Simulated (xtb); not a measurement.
## Molecular dynamics of CH5ClSi2 (charge +1) (part 1 of 2)

- system: CH5ClSi2, charge +1, multiplicity 2
- method: GFN1-xTB, ALPB solvent ethanol (xtb 6.7.1)

The dynamics carries a metadynamics bias. The geometry comes from this level: RDKit embedding + UFF.

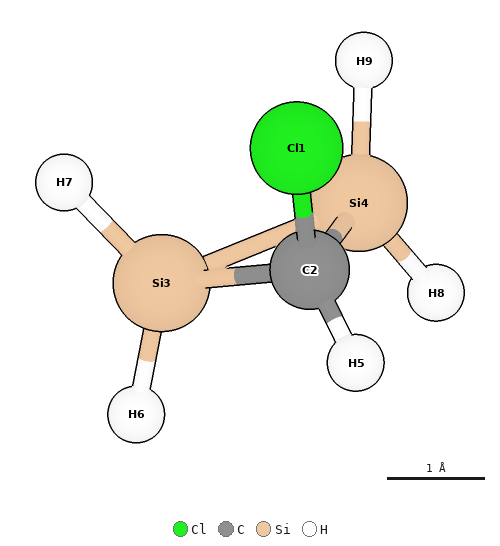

Fig. 1: The starting structure (ball-and-stick view, seen at a tilt; atoms are numbered from 1 in the order of the input). Bond lengths as drawn: C–Cl 1.78 Å, C–H 1.11 Å, C–Si 1.85 Å, H–Si 1.47 Å and Si–Si 2.28 Å.

**The input**
```python
import subprocess
from rdkit import Chem
from rdkit.Chem import AllChem

mol = Chem.AddHs(Chem.MolFromSmiles("ClC1[SiH2][SiH2]1"))
AllChem.EmbedMolecule(mol, randomSeed=128)
AllChem.UFFOptimizeMolecule(mol)
Chem.MolToXYZFile(mol, "embedded.xyz")
run = subprocess.run(["xtb", "embedded.xyz", "--chrg", "1", "--uhf", "1", "--input", "input.inp", "--metadyn", "100", "--alpb", "ethanol", "--gfn", "1"], capture_output=True, text=True)
print(run.stdout)
```

**File input.inp**
```
$md
   temp=300
   time=0.1
   step=4
   dump=4
   hmass=4
   shake=1
$metadyn
   kpush=0.09
   alp=1.0
$scc
   maxiterations=30
$wall
   potential=logfermi
   sphere: 9.1, all
$end
```

**File embedded.xyz**
```
9

Cl    -0.371270    2.147084    0.839250
C     -0.165324    0.852320   -0.362243
Si     1.216129   -0.294087    0.067867
Si    -1.028415   -0.704794    0.125726
H     -0.242976    1.125595   -1.434566
H      1.894845   -0.877049   -1.098872
H      1.810498   -0.061941    1.392902
H     -1.514028   -1.501009   -1.010944
H     -1.599459   -0.686119    1.480881
```

Command:
```bash
python calc.py
```

**The program's output**
```
* xtb version 6.7.1
   ID    Z sym.   atoms
    1   17 Cl     1
    2    6 C      2
    3   14 Si     3, 4
    4    1 H      5-9
spherical wallpotential with radius    4.8155131 Å

           -------------------------------------------------
          |                Calculation Setup                |
           -------------------------------------------------

          program call               : xtb embedded.xyz --chrg 1 --uhf 1 --input input.inp --metadyn 100 --alpb ethanol --gfn 1
          coordinate file            : embedded.xyz
          omp threads                :                     1

           -------------------------------------------------
          |                 G F N 1 - x T B                 |
           -------------------------------------------------

      * Hamiltonian:
        H0-scaling (s, p, d)           1.850000    2.250000    2.000000
        zeta-weighting                 0.000000
      * Dispersion:
        s8                             2.400000
        a1                             0.630000
        a2                             5.000000
        s9                             0.000000
      * Repulsion:
        kExp                           1.500000
        rExp                           1.000000
      * Coulomb:
        alpha                          2.000000
        third order                    atomic
        anisotropic                    false
      * Halogen bond correction:
        rad-scale                      1.300000
        damping                        0.440000

      * Solvation model:               ALPB
        Solvent                        ethanol
        Parameter file                 internal GFN1-xTB/ALPB
        Dielectric constant                2.5300E+01
        Reference state                gsolv [1 M gas/solution]
        Free energy shift                  3.9695E-03 Eh       2.4909E+00 kcal/mol
        Temperature                        3.0000E+02 K
        Density                            7.8930E-01 kg/L
        Solvent mass                       4.6070E+01 g/mol
        Interaction kernel             P16
        Born radius scaling (c1)           1.6636E+00
        Born radii integrator          GBOBC
        Born offset                        0.0000E+00 a0       0.0000E+00 AA
        H-bond correction              true
        Ion screening                  false
        Surface tension                    1.0000E-05 Eh       1.5569E+01 dyn/cm
        Grid points                               230 per atom

          ...................................................
          :                      SETUP                      :
          :.................................................:
          :  # basis functions                  44          :
          :  # atomic orbitals                  41          :
          :  # shells                           21          :
          :  # electrons                        23          :
          :  # halogen bonds                     0          :
          :  max. iterations                    30          :
          :  Hamiltonian                  GFN1-xTB          :
          :  restarted?                      false          :
          :  GBSA solvation                   true          :
          :  PC potential                    false          :
          :  electronic temp.          300.0000000     K    :
          :  accuracy                    1.0000000          :
          :  -> integral cutoff          0.2500000E+02      :
          :  -> integral neglect         0.1000000E-07      :
          :  -> SCF convergence          0.1000000E-05 Eh   :
          :  -> wf. convergence          0.2000000E-04 e    :
          :  Broyden damping             0.4000000          :
          :  net charge                          1          :
          :  unpaired electrons                  1          :
          ...................................................

 iter      E             dE          RMSdq      gap      omega  full diag
   1    -12.3444391 -0.123444E+02  0.676E+00    3.01       0.0  T
   2    -12.3660645 -0.216255E-01  0.377E+00    2.90       1.0  T
   3    -12.3671667 -0.110214E-02  0.617E-01    2.95       1.0  T
   4    -12.3676161 -0.449379E-03  0.171E-01    2.96       1.0  T
   5    -12.3676430 -0.269391E-04  0.463E-02    2.95       1.0  T
   6    -12.3676441 -0.109656E-05  0.466E-03    2.95       7.2  T
   7    -12.3676441  0.228158E-07  0.255E-03    2.95      13.0  T
   8    -12.3676441 -0.545177E-07  0.663E-04    2.95      50.3  T
   9    -12.3676441 -0.392130E-08  0.522E-05    2.95     638.3  T
  10    -12.3676441  0.205738E-10  0.760E-05    2.95     438.4  T

   *** convergence criteria satisfied after 10 iterations ***

         #    Occupation            Energy/Eh            Energy/eV
      -------------------------------------------------------------
         1        2.0000           -0.9534777             -25.9454
       ...           ...                  ...                  ...
         6        2.0000           -0.5349036             -14.5555
         7        2.0000           -0.5290564             -14.3964
         8        2.0000           -0.5217223             -14.1968
         9        2.0000           -0.5210027             -14.1772
        10        2.0000           -0.4850662             -13.1993
        11        2.0000           -0.4523636             -12.3094
        12        1.0000           -0.4075814             -11.0909 (HOMO)
        13                         -0.2991189              -8.1394 (LUMO)
        14                         -0.2922459              -7.9524
        15                         -0.2842517              -7.7349
        16                         -0.2502838              -6.8106
        17                         -0.2486403              -6.7658
       ...                                ...                  ...
        41                          1.6725940              45.5136
      -------------------------------------------------------------
                  HL-Gap            0.1084625 Eh            2.9514 eV
             Fermi-level           -0.3916613 Eh          -10.6576 eV

 SCC (total)                   0 d,  0 h,  0 min,  0.011 sec
 SCC setup                      ...        0 min,  0.001 sec (  6.705%)
 Dispersion                     ...        0 min,  0.000 sec (  0.245%)
 classical contributions        ...        0 min,  0.000 sec (  0.099%)
 integral evaluation            ...        0 min,  0.002 sec ( 19.876%)
 iterations                     ...        0 min,  0.003 sec ( 31.840%)
 molecular gradient             ...        0 min,  0.003 sec ( 32.673%)
 printout                       ...        0 min,  0.001 sec (  8.419%)

         :::::::::::::::::::::::::::::::::::::::::::::::::::::
         ::                     SUMMARY                     ::
         :::::::::::::::::::::::::::::::::::::::::::::::::::::
         :: total energy             -12.271873707695 Eh    ::
         :: w/o Gsasa/hb/shift       -12.270050257238 Eh    ::
         :: gradient norm              0.082281389508 Eh/a0 ::
         :: HOMO-LUMO gap              2.951416059223 eV    ::
         ::.................................................::
         :: SCC energy               -12.367644136038 Eh    ::
         :: -> electrostatic           0.092777378952 Eh    ::
         :: -> Gsolv                  -0.070948937491 Eh    ::
         ::    -> Gelec               -0.069125487035 Eh    ::
         ::    -> Gsasa               -0.004153865241 Eh    ::
         ::    -> Ghb                 -0.001639127959 Eh    ::
         ::    -> Gshift               0.003969542743 Eh    ::
         :: repulsion energy           0.099422930720 Eh    ::
         :: dispersion energy         -0.003652502377 Eh    ::
         :: halogen bond corr.         0.000000000000 Eh    ::
         :: add. restraining           0.000000000000 Eh    ::
         :: total charge               1.000000000000 e     ::
         :::::::::::::::::::::::::::::::::::::::::::::::::::::

           -------------------------------------------------
          |                Property Printout                |
           -------------------------------------------------

    * Orbital Energies and Occupations

         #    Occupation            Energy/Eh            Energy/eV
      -------------------------------------------------------------
         1        2.0000           -0.9534777             -25.9454
         2        2.0000           -0.7314196             -19.9029
         3        2.0000           -0.6609075             -17.9842
         4        2.0000           -0.6382297             -17.3671
         5        2.0000           -0.5779662             -15.7273
         6        2.0000           -0.5349036             -14.5555
         7        2.0000           -0.5290564             -14.3964
         8        2.0000           -0.5217223             -14.1968
         9        2.0000           -0.5210027             -14.1772
        10        2.0000           -0.4850662             -13.1993
        11        2.0000           -0.4523636             -12.3094
        12        1.0000           -0.4075814             -11.0909 (HOMO)
        13                         -0.2991189              -8.1394 (LUMO)
        14                         -0.2922459              -7.9524
        15                         -0.2842517              -7.7349
        16                         -0.2502838              -6.8106
        17                         -0.2486403              -6.7658
        18                         -0.2247134              -6.1148
        19                         -0.1650165              -4.4903
        20                         -0.1528771              -4.1600
        21                         -0.1414953              -3.8503
        22                         -0.1398903              -3.8066
        23                         -0.1095613              -2.9813
       ...                                ...                  ...
        41                          1.6725940              45.5136
      -------------------------------------------------------------
                  HL-Gap            0.1084625 Eh            2.9514 eV
             Fermi-level           -0.3916613 Eh          -10.6576 eV

  Mulliken/CM5 charges         n(s)   n(p)   n(d)
     1      0.03586  0.04017   1.944  5.032 -0.012
     2     -0.10957 -0.08142   1.071  3.039  0.000
     3      0.42921  0.21357   1.375  1.607  0.589
     4      0.42923  0.21358   1.375  1.607  0.589
     5      0.13613  0.19638   0.864  0.000  0.000
     6      0.01924  0.10368   0.981  0.000  0.000
     7      0.02032  0.10517   0.980  0.000  0.000
     8      0.01925  0.10369   0.981  0.000  0.000
     9      0.02033  0.10518   0.980  0.000  0.000

Wiberg/Mayer (AO) data.
largest (>0.10) Wiberg bond orders for each atom

 ---------------------------------------------------------------------------
     #   Z sym  total        # sym  WBO       # sym  WBO       # sym  WBO
 ---------------------------------------------------------------------------
     1  17      1.268 --     2      0.896     4      0.170     3      0.170
     2   6      3.876 --     4      0.982     3      0.982     1      0.896
                             5      0.870
     3  14      3.814 --     2      0.982     7      0.869     6      0.868
                             4      0.794     1      0.170
     4  14      3.814 --     2      0.982     9      0.869     8      0.868
                             3      0.794     1      0.170
     5   1      0.981 --     2      0.870
     6   1      0.993 --     3      0.868
     7   1      0.994 --     3      0.869
     8   1      0.993 --     4      0.868
     9   1      0.994 --     4      0.869
 ---------------------------------------------------------------------------

Topologies differ in total number of bonds
Writing topology from bond orders to xtbtopo.mol

 dipole moment from electron density (au)
     X       Y       Z
   0.1291  -0.7286  -0.1510  total (Debye):    1.920

           -------------------------------------------------
          | TOTAL ENERGY              -12.271873707695 Eh   |
          | GRADIENT NORM               0.082281389508 Eh/α |
          | HOMO-LUMO GAP               2.951416059223 eV   |
           -------------------------------------------------
           -------------------------------------------------
          |                  Meta Dynamics                  |
           -------------------------------------------------
 trajectories on xtb.trj or xtb.trj.<n>

 MD time /ps        :    0.10
 dt /fs             :    4.00
 SCC accuracy       :    2.00
 temperature /K     :  300.00
 max steps          :    25
 block length (av.) :  1250
 dumpstep(trj) /fs  :    4.00     1
 dumpstep(coords)/fs: 1000.00   250
 H atoms mass (amu) :     4
 # deg. of freedom  :    22
 SHAKE on. # bonds  :           5  all: F
 Berendsen THERMOSTAT on
 --- metadynamics parameter ---
 kpush  :    0.090
 alpha  :    1.000
 update :     100
         time (ps)    <Epot>      Ekin   <T>   T     Etot
      0    0.00      0.00000   0.0279    0.    0.   -12.24266
 average properties
 Epot               :  -11.792773383197231
 Epot (accurate SCC):  -12.255968581938021
 Ekin               :   2.0662792336478584E-002
 Etot               :  -11.772110590860752
 T                  :   593.16362841721946
 normal exit of md()

------------------------------------------------------------------------
------------------------------------------------------------------------
 total:
 *  cpu-time:     0 d,  0 h,  0 min,  0.223 sec
 * ratio c/w:     0.957 speedup
 SCF:
 *  cpu-time:     0 d,  0 h,  0 min,  0.010 sec
 * ratio c/w:     0.894 speedup
 MD:
 *  cpu-time:     0 d,  0 h,  0 min,  0.206 sec
 * ratio c/w:     0.964 speedup
```
